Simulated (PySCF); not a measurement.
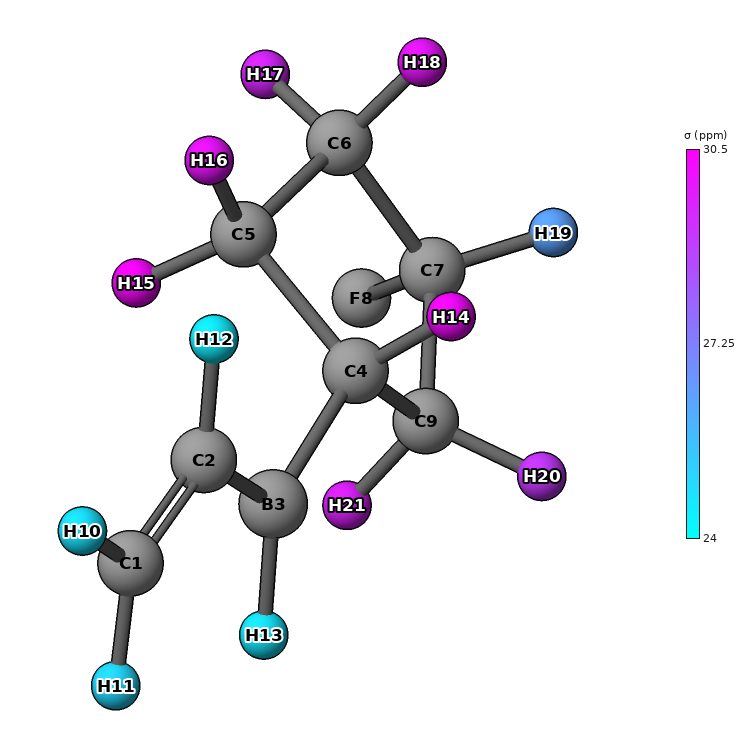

Atoms are coloured by their isotropic NMR shieldings (H only, the others grey). The geometry was computed by an optimisation with GFN2-xTB. No frequency run is at hand to confirm it as a minimum. Level of theory: GIAO PBE0/pcSseg-1 NMR shielding, non-relativistic, gas phase (PySCF 2.14.0).

List the isotropic NMR shieldings of the H atoms.

| atom | σ (ppm) |
| --- | --- |
| H10 | 24.69 |
| H11 | 24.94 |
| H12 | 24.46 |
| H13 | 24.61 |
| H14 | 30.24 |
| H15 | 30.31 |
| H16 | 29.96 |
| H17 | 29.51 |
| H18 | 29.91 |
| H19 | 26.35 |
| H20 | 29.03 |
| H21 | 29.63 |

The geometry is semi-empirical. Around B such bond lengths and angles can be off by a tenth of an ångström or more and by several degrees, and values that hang on the shape move with them.

Timing: the PBE0/pcSseg-1 NMR shielding run behind this (21 atoms in its input) needed 54 s of wall time on one thread of Arm Neoverse V1, with a peak memory of 1 GiB. The host was shared with other jobs, which can slow a run.
